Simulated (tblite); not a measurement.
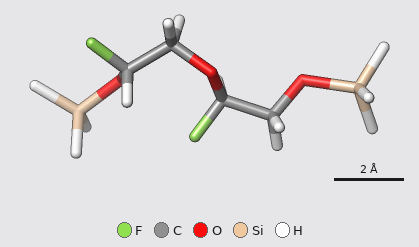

*The starting structure (stick view, seen at a tilt).*

Bond lengths as drawn: C–C 1.52 to 1.53 Å, C–F 1.35 to 1.37 Å, C–H 1.09 to 1.11 Å, C–O 1.41 to 1.44 Å, H–Si 1.48 to 1.50 Å and O–Si 1.66 Å.

C$_{4}$H$_{12}$F$_{2}$O$_{3}$Si$_{2}$: geometry relaxation (part 1 of 2)

System: C$_{4}$H$_{12}$F$_{2}$O$_{3}$Si$_{2}$, SMILES F[C@H](CO[C@H](F)CO[SiH3])O[SiH3].
Method: GFN2-xTB geometry optimisation, gas phase (tblite 0.8.0).

Input
```
{"job": {"xc": "GFN2-xTB", "basis": "xTB", "kind": "relax"}, "charge": 0, "multiplicity": 1}
F      3.266000    -1.808100    -0.467500
C      2.246700    -0.950900    -0.127200
C      0.927600    -1.606600    -0.515900
O     -0.211200    -1.164500     0.241800
C     -0.499000     0.214300     0.100500
F      0.345400     0.883300     0.917000
C     -1.933300     0.505200     0.537100
O     -2.846100     0.109600    -0.477400
Si    -4.474500     0.176600    -0.147200
O      2.433800     0.245700    -0.847500
Si     3.742300     1.186800    -0.455500
H      2.282200    -0.791800     0.968500
H      0.700900    -1.447500    -1.573900
H      0.999100    -2.684900    -0.364600
H     -0.343500     0.552300    -0.938800
H     -2.042100     1.579100     0.741200
H     -2.137400    -0.038300     1.476000
H     -4.780900    -0.701400     1.009200
H     -4.829800     1.581700     0.202800
H     -5.244900    -0.254400    -1.330500
H      3.568300     2.541200    -1.046300
H      4.987200     0.579300    -0.977700
H      3.838400     1.320100     1.033900
```

The first line tells a small driver script what to run in tblite; the rest is the geometry in Å.

Run on 1 CPU thread, shared host.

Launched with:
```bash
OMP_NUM_THREADS=1 python <driver script> task.json out
```

Log
```
step      E/eV     max force
  0   -1086.19900    1.493
  1   -1086.32399    0.695
  2   -1086.38449    0.549
  3   -1086.41062    0.373
  4   -1086.43586    0.349
  5   -1086.45233    0.313
  6   -1086.47530    0.334
  7   -1086.49246    0.291
  8   -1086.50448    0.197
  9   -1086.51193    0.174
 10   -1086.52018    0.244
 11   -1086.52997    0.291
 12   -1086.53877    0.237
 13   -1086.54465    0.177
 14   -1086.54890    0.148
 15   -1086.55340    0.181
 16   -1086.55781    0.176
 17   -1086.56093    0.123
 18   -1086.56337    0.129
 19   -1086.56634    0.186
 20   -1086.57025    0.202
 21   -1086.57437    0.160
 22   -1086.57761    0.121
 23   -1086.57995    0.130
 24   -1086.58214    0.164
 25   -1086.58438    0.120
 26   -1086.58614    0.075
 27   -1086.58734    0.067
 28   -1086.58823    0.096
 29   -1086.58893    0.078
 30   -1086.58943    0.044
 31   -1086.58979    0.031
 32   -1086.58979    0.031
 33   -1086.58996    0.030
 34   -1086.59044    0.038
 35   -1086.59063    0.038
 36   -1086.59120    0.045
 37   -1086.59170    0.060
 38   -1086.59236    0.069
 39   -1086.59293    0.056
 40   -1086.59352    0.052
 41   -1086.59412    0.047
 42   -1086.59470    0.054
 43   -1086.59519    0.050
 44   -1086.59559    0.041
 45   -1086.59598    0.040
 46   -1086.59637    0.048
 47   -1086.59675    0.057
 48   -1086.59713    0.050
 49   -1086.59758    0.050
 50   -1086.59815    0.049
 51   -1086.59878    0.056
 52   -1086.59934    0.059
 53   -1086.59981    0.057
 54   -1086.60026    0.045
 55   -1086.60075    0.045
 56   -1086.60128    0.054
 57   -1086.60182    0.053
 58   -1086.60243    0.071
 59   -1086.60319    0.077
 60   -1086.60406    0.066
 61   -1086.60485    0.059
 62   -1086.60548    0.059
 63   -1086.60606    0.074
 64   -1086.60674    0.078
 65   -1086.60751    0.064
 66   -1086.60815    0.055
 67   -1086.60853    0.031
 68   -1086.60873    0.028
 69   -1086.60889    0.031
 70   -1086.60906    0.029
 71   -1086.60928    0.035
 72   -1086.60955    0.040
 73   -1086.60987    0.046
 74   -1086.61019    0.049
 75   -1086.61047    0.041
 76   -1086.61071    0.030
 77   -1086.61094    0.033
 78   -1086.61119    0.036
 79   -1086.61143    0.043
 80   -1086.61163    0.034
 81   -1086.61178    0.022
 82   -1086.61190    0.024
 83   -1086.61200    0.023
 84   -1086.61207    0.021
 85   -1086.61212    0.016
 86   -1086.61218    0.021
 87   -1086.61227    0.031
 88   -1086.61239    0.035
 89   -1086.61251    0.028
 90   -1086.61261    0.022
 91   -1086.61270    0.020
 92   -1086.61278    0.021
 93   -1086.61288    0.025
 94   -1086.61298    0.022
 95   -1086.61307    0.024
 96   -1086.61316    0.027
 97   -1086.61325    0.021
 98   -1086.61332    0.019
 99   -1086.61338    0.019
100   -1086.61347    0.026
101   -1086.61359    0.032
102   -1086.61375    0.035
103   -1086.61387    0.029
104   -1086.61395    0.022
105   -1086.61400    0.020
106   -1086.61407    0.019
107   -1086.61415    0.023
108   -1086.61423    0.027
109   -1086.61432    0.028
110   -1086.61442    0.026
111   -1086.61454    0.032
112   -1086.61465    0.029
113   -1086.61474    0.016
114   -1086.61480    0.020
115   -1086.61489    0.028
116   -1086.61503    0.043
117   -1086.61524    0.050
118   -1086.61547    0.039
119   -1086.61568    0.034
120   -1086.61589    0.034
121   -1086.61612    0.038
122   -1086.61637    0.041
123   -1086.61658    0.032
124   -1086.61669    0.034
125   -1086.61683    0.032
126   -1086.61696    0.026
127   -1086.61717    0.022
128   -1086.61725    0.023
129   -1086.61736    0.021
130   -1086.61744    0.021
131   -1086.61752    0.021
132   -1086.61759    0.018
133   -1086.61764    0.020
134   -1086.61770    0.020
135   -1086.61777    0.019
136   -1086.61783    0.019
137   -1086.61788    0.016
138   -1086.61792    0.015
139   -1086.61796    0.015
140   -1086.61799    0.013
141   -1086.61802    0.010
142   -1086.61805    0.009
143   -1086.61807    0.010
144   -1086.61810    0.011
145   -1086.61811    0.010
146   -1086.61813    0.009
147   -1086.61815    0.011
148   -1086.61817    0.010
149   -1086.61818    0.014
150   -1086.61820    0.012
151   -1086.61820    0.007
152   -1086.61821    0.004
153   -1086.61822    0.006
154   -1086.61822    0.007
155   -1086.61823    0.008
156   -1086.61824    0.006
157   -1086.61824    0.006
158   -1086.61825    0.006
159   -1086.61826    0.008
160   -1086.61827    0.009
161   -1086.61828    0.007
162   -1086.61828    0.006
163   -1086.61829    0.006
164   -1086.61830    0.005
165   -1086.61830    0.004
166   -1086.61830    0.004
```

Trajectory as extended XYZ (Å, eV, eV/Å), 12 frames, from step=0 to step=166
```
23
Properties=species:S:1:pos:R:3:forces:R:3 step=0 energy=-1086.19900
F     3.2660   -1.8081   -0.4675   -0.0810   0.0050   0.2040
C     2.2467   -0.9509   -0.1272   -0.0890   1.0390  -0.7180
C     0.9276   -1.6066   -0.5159   -1.0010   0.0050   0.0580
O    -0.2112   -1.1645    0.2418    0.4120   0.6790  -0.4300
C    -0.4990    0.2143    0.1005   -0.3450  -1.4130  -0.3350
F     0.3454    0.8833    0.9170    0.4060   0.6550   0.3350
C    -1.9333    0.5052    0.5371   -0.5700  -0.4100  -0.2290
O    -2.8461    0.1096   -0.4774   -0.2570   0.2900   0.8050
Si   -4.4745    0.1766   -0.1472   -0.0050   0.0590  -0.0120
O     2.4338    0.2457   -0.8475    0.2460  -0.7580   1.0710
Si    3.7423    1.1868   -0.4555    0.4180   0.5630   0.1880
H     2.2822   -0.7918    0.9685    0.1590  -0.0280  -0.3490
H     0.7009   -1.4475   -1.5739    0.2350   0.1760  -0.1850
H     0.9991   -2.6849   -0.3646   -0.0190   0.0090   0.2530
H    -0.3435    0.5523   -0.9388    0.1510   0.0200   0.1540
H    -2.0421    1.5791    0.7412    0.1380  -0.0970  -0.1030
H    -2.1374   -0.0383    1.4760    0.0940   0.0630  -0.2740
H    -4.7809   -0.7014    1.0092    0.1180   0.2150  -0.2340
H    -4.8298    1.5817    0.2028    0.1260  -0.3760  -0.0660
H    -5.2449   -0.2544   -1.3305    0.5710   0.0920   0.2100
H     3.5683    2.5412   -1.0463   -0.2640  -0.6810   0.0840
H     4.9872    0.5793   -0.9777   -0.3430   0.0270   0.1200
H     3.8384    1.3201    1.0339   -0.0990  -0.1340  -0.5450
23
Properties=species:S:1:pos:R:3:forces:R:3 step=15 energy=-1086.55340
F     3.2348   -1.8276   -0.4533    0.0310  -0.0640   0.0470
C     2.2294   -0.9338   -0.1271   -0.0490   0.0270   0.0070
C     0.9029   -1.5734   -0.5533   -0.0410   0.0140  -0.0310
O    -0.2094   -1.1205    0.1930    0.0650   0.0740  -0.0930
C    -0.5138    0.2135    0.0630   -0.0700  -0.1550  -0.0630
F     0.3142    0.9573    0.8884    0.1550   0.0840   0.0160
C    -1.9365    0.4836    0.5446   -0.0270  -0.0160   0.0660
O    -2.8838    0.1153   -0.3961    0.0620   0.0380   0.0410
Si   -4.4876    0.1855   -0.1066    0.0800  -0.0120  -0.0680
O     2.4681    0.2455   -0.7476   -0.0690  -0.0950   0.0490
Si    3.7731    1.1912   -0.4191   -0.0540   0.0470  -0.0170
H     2.2609   -0.8301    0.9681    0.0310  -0.0530   0.0320
H     0.7519   -1.3936   -1.6253   -0.0060   0.0160  -0.0060
H     0.9774   -2.6467   -0.3626   -0.0890   0.0270  -0.0110
H    -0.3493    0.5909   -0.9589    0.0240  -0.0100   0.0300
H    -2.0102    1.5555    0.7602    0.0080   0.0320   0.0330
H    -2.0791   -0.0735    1.4754    0.0130  -0.0110   0.0640
H    -4.8293   -0.6668    1.0307   -0.0550  -0.0560   0.0230
H    -4.8753    1.5558    0.2347   -0.0430   0.0400  -0.0160
H    -4.9493   -0.2702   -1.3998   -0.0530  -0.0320  -0.0570
H     3.3373    2.3735   -1.1353    0.0070   0.0640  -0.0360
H     4.9754    0.5578   -0.9457    0.0730  -0.0190  -0.0340
H     3.8937    1.3377    1.0305    0.0110   0.0590   0.0220
23
Properties=species:S:1:pos:R:3:forces:R:3 step=30 energy=-1086.58943
F     3.2148   -1.9040   -0.4097    0.0000  -0.0300   0.0040
C     2.2218   -0.9912   -0.0933    0.0270   0.0190   0.0020
C     0.8849   -1.5675   -0.5764    0.0030   0.0130  -0.0020
O    -0.2147   -1.0941    0.1702   -0.0070   0.0050   0.0190
C    -0.5007    0.2412    0.0653   -0.0020   0.0220   0.0260
F     0.3822    0.9825    0.8438    0.0100  -0.0200   0.0040
C    -1.9007    0.5055    0.6183   -0.0190   0.0030   0.0050
O    -2.8557    0.1493   -0.3176   -0.0130  -0.0060  -0.0060
Si   -4.4726    0.1714   -0.1295   -0.0180  -0.0040  -0.0120
O     2.4874    0.1909   -0.6905   -0.0030   0.0190  -0.0400
Si    3.7551    1.2010   -0.4303    0.0130   0.0100  -0.0190
H     2.2312   -0.9158    1.0046    0.0110   0.0000   0.0270
H     0.7728   -1.3294   -1.6415   -0.0360   0.0050  -0.0170
H     0.8913   -2.6491   -0.4313    0.0010  -0.0020  -0.0150
H    -0.3890    0.6260   -0.9611    0.0180  -0.0150   0.0160
H    -1.9734    1.5721    0.8628    0.0000   0.0020   0.0090
H    -2.0085   -0.0784    1.5388   -0.0280  -0.0010   0.0070
H    -4.8958   -0.7015    0.9697    0.0210   0.0100  -0.0150
H    -4.9314    1.5321    0.1719   -0.0030  -0.0130  -0.0030
H    -4.8623   -0.3010   -1.4462    0.0310   0.0050   0.0090
H     3.2741    2.3373   -1.2003    0.0010  -0.0280  -0.0010
H     4.9716    0.5870   -0.9607    0.0050   0.0090   0.0150
H     3.9127    1.4627    1.0007   -0.0110  -0.0020  -0.0120
23
Properties=species:S:1:pos:R:3:forces:R:3 step=45 energy=-1086.59598
F     3.1996   -1.9275   -0.4117    0.0060   0.0130   0.0050
C     2.2251   -0.9894   -0.1102   -0.0260  -0.0110   0.0020
C     0.8748   -1.5574   -0.5714   -0.0310   0.0130   0.0040
O    -0.2103   -1.1002    0.2081   -0.0060   0.0130   0.0130
C    -0.5013    0.2353    0.1100    0.0080  -0.0050  -0.0140
F     0.3820    0.9698    0.8926    0.0070   0.0060   0.0220
C    -1.9102    0.5084    0.6369    0.0270   0.0020   0.0080
O    -2.8445    0.1689   -0.3265    0.0110  -0.0090   0.0370
Si   -4.4627    0.1690   -0.1485    0.0090  -0.0040  -0.0140
O     2.5059    0.1751   -0.7368    0.0130  -0.0180   0.0240
Si    3.7613    1.1961   -0.4524   -0.0100   0.0070  -0.0050
H     2.2425   -0.8895    0.9867    0.0130  -0.0100  -0.0140
H     0.7297   -1.2944   -1.6273    0.0080  -0.0210  -0.0050
H     0.8871   -2.6427   -0.4516   -0.0060   0.0250  -0.0060
H    -0.3790    0.6184   -0.9152    0.0090   0.0210  -0.0110
H    -1.9798    1.5755    0.8811    0.0170  -0.0100   0.0260
H    -2.0505   -0.0774    1.5521   -0.0070   0.0060  -0.0100
H    -4.8711   -0.7047    0.9530   -0.0030  -0.0310  -0.0040
H    -4.9493    1.5170    0.1587   -0.0050   0.0210  -0.0130
H    -4.8182   -0.3047   -1.4721   -0.0140  -0.0080  -0.0180
H     3.2780    2.3162   -1.2421    0.0180   0.0000  -0.0140
H     5.0056    0.5996   -0.9362   -0.0140  -0.0060  -0.0060
H     3.8805    1.4655    0.9809   -0.0230   0.0060  -0.0080
23
Properties=species:S:1:pos:R:3:forces:R:3 step=60 energy=-1086.60406
F     3.1720   -1.9568   -0.4367   -0.0550   0.0240  -0.0030
C     2.2146   -1.0001   -0.1351    0.0030   0.0050   0.0080
C     0.8430   -1.5441   -0.5642    0.0510  -0.0010  -0.0090
O    -0.2130   -1.0811    0.2507    0.0080  -0.0020  -0.0650
C    -0.4803    0.2611    0.1893    0.0300   0.0360   0.0230
F     0.4090    0.9512    1.0079   -0.0340   0.0120  -0.0020
C    -1.8971    0.5269    0.7006   -0.0040  -0.0050  -0.0060
O    -2.8032    0.2163   -0.2997   -0.0220  -0.0300  -0.0130
Si   -4.4262    0.1529   -0.1967   -0.0380   0.0000   0.0160
O     2.5056    0.1492   -0.7869   -0.0210   0.0100  -0.0020
Si    3.7445    1.1899   -0.4982   -0.0120  -0.0400   0.0060
H     2.2531   -0.8846    0.9590    0.0130  -0.0030   0.0040
H     0.6791   -1.2678   -1.6142   -0.0280  -0.0140   0.0120
H     0.8427   -2.6302   -0.4583   -0.0090   0.0020   0.0040
H    -0.3368    0.6813   -0.8192   -0.0020  -0.0210   0.0090
H    -1.9813    1.5827    0.9831    0.0530   0.0120   0.0010
H    -2.0587   -0.0917    1.5895   -0.0100  -0.0140   0.0100
H    -4.8550   -0.7623    0.8654    0.0190   0.0200  -0.0100
H    -4.9758    1.4824    0.0931    0.0140  -0.0200   0.0110
H    -4.7381   -0.3192   -1.5339    0.0550   0.0100  -0.0070
H     3.3187    2.2724   -1.3679   -0.0270   0.0010  -0.0210
H     5.0123    0.5797   -0.8947   -0.0010  -0.0120   0.0130
H     3.7659    1.5186    0.9251    0.0180   0.0290   0.0210
```

The GFN2-xTB geometry optimisation behind this (23 atoms in its input) took 1.7 s (wall time) on one thread of Arm Neoverse V1. The machine was shared with other jobs.
